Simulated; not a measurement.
# What relaxation does to 68TiO₂–32SiO₂ (mol %) glass

A 68TiO₂–32SiO₂ (mol %) glass at 2.97 g/cm³. The cell comes from a melt at 4000 K, run with the pair potential of Pedone and co-workers (2006) and cooled to 300 K at 10 K/ps. After that the atoms were relaxed with PBE in the fixed cell. The plots compare the cell that the potential left with the relaxed one, as smoothed shares.

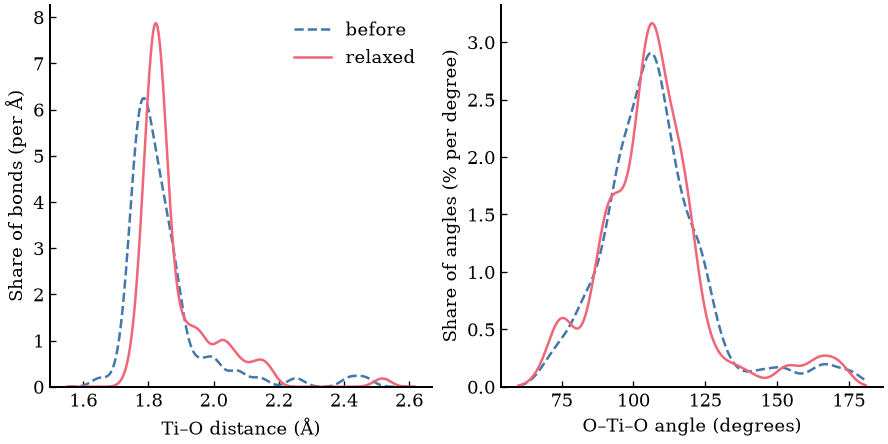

The mean Ti–O bond goes from 1.848 to 1.880 Å. The O–Ti–O angles average 107.7° before and 107.5° after, with standard deviations of 19.1° and 19.5°. The relaxation frees 68 meV per atom; the start was a snapshot at 300 K, so about 39 meV of it is heat, and part of the first spread is thermal motion. Two of the 19 Ti atoms end with another number of O neighbours.

Values given without a source come from calculations.

Run times and hardware (PBE, Ti19Si9O56, 84 atoms, k-mesh 1×1×1, cutoff 420 eV), all on 4 threads of AMD EPYC 9R14 (Zen 4), shared host:

| run | wall time |
| --- | --- |
| SCF | 16 s |
| relaxation of atoms | 54 s |
